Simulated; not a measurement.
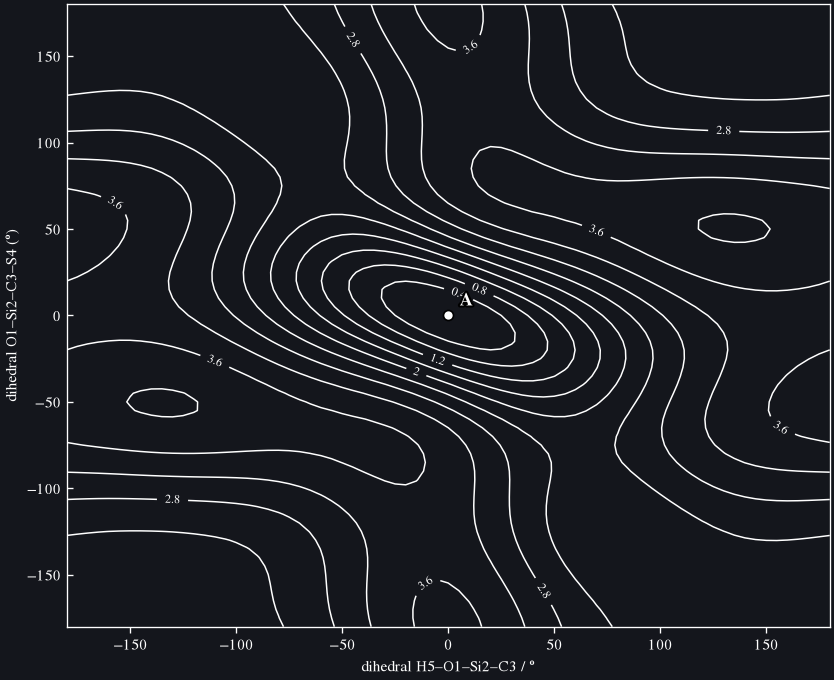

CH₄OSSi, SMILES O[SiH2]C=S. 
- Coordinates scanned: (1) dihedral H5–O1–Si2–C3; (2) dihedral O1–Si2–C3–S4.
- Nothing is relaxed (all other coordinates rigid).
- Grid: 18 × 18 points.
- Points are written as (first, second).
- Energies are in kcal/mol, from the lowest grid point.
- Theory: RHF/def2-TZVP.

Drawn: contour lines labelled in kcal/mol (none above 4), the point A. Between grid points the surface is interpolated.

Q: Find the lowest pass out of the well at A.

A: The easiest path leads from the well at (0°, 0°) to the well at about (80°, −130°), about 2 kcal/mol higher. Its highest point lies about 2.3 kcal/mol above the bottom of the first well on the interpolated surface, at (60°, −80°). Seen from the upper well the barrier is about 0.25 kcal/mol. The start is the relaxed structure and all else is held, so a fully relaxed path at this level can only be lower.

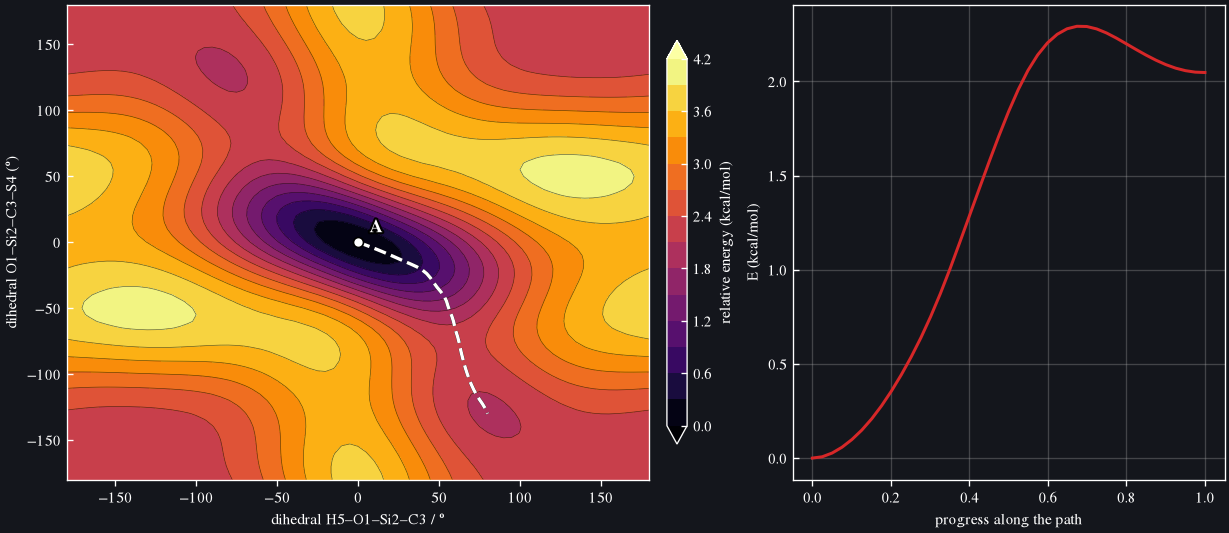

The picture shows filled contours, a line along the lowest path, one colour for all values above the top of the scale, the energy along the path at the right. Between grid points the surface is interpolated.

Run time: the run behind this (8 atoms in its input) needed 23 min of wall time on one thread of Arm Neoverse V2. The command was `dft run input.yaml --threads 1 --pin off --max-ram 2560MiB --backend cpu --events-out ev --progress --plain --runs-dir out`. The host was shared, so the time is rough. The program was a development build.
